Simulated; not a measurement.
# Relaxation around B on the As site in BAs

B on the As site in BAs, a crystal with space group F4̄3m: charge state +1, in a supercell of 54 atoms whose total spin moment was set to 1 μB. The atoms were relaxed with r²SCAN.

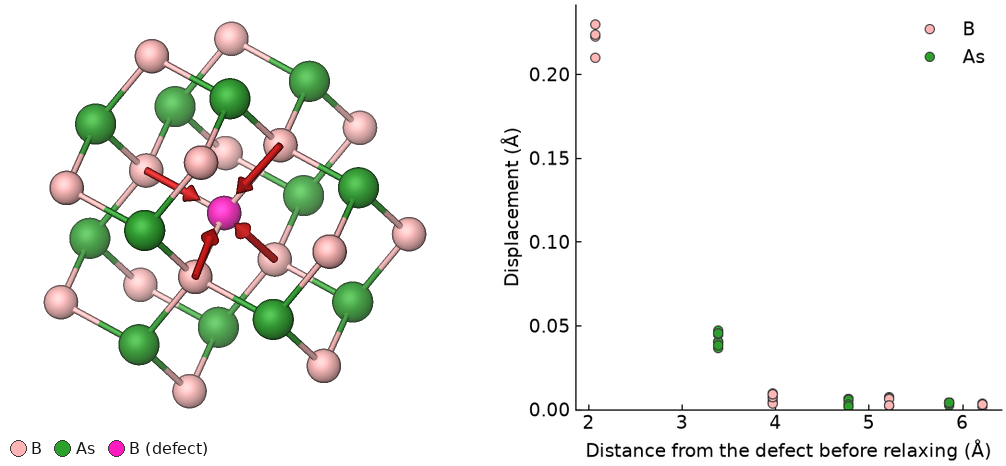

Left: the surroundings of the defect before relaxing, with arrows 7 times as long as the displacements. Right: how far each other atom moves.

The nearest neighbours of the B atom are four B. Their distance from it shrinks from 2.07 to 1.85 Å on average. They don't all do so alike: afterwards they lie between 1.82 and 1.89 Å away. The largest displacement of another atom is 0.23 Å; beyond 5.1 Å, half the shortest distance between a defect and its periodic image, no atom moves by more than 0.01 Å.

Measured cost: 24 min on 4 threads of Arm Neoverse V2, shared host (relaxation of atoms, r2SCAN, spin-polarised, B14As13, 54 atoms, charge +1, k-mesh 2×2×2, cutoff 500 eV).
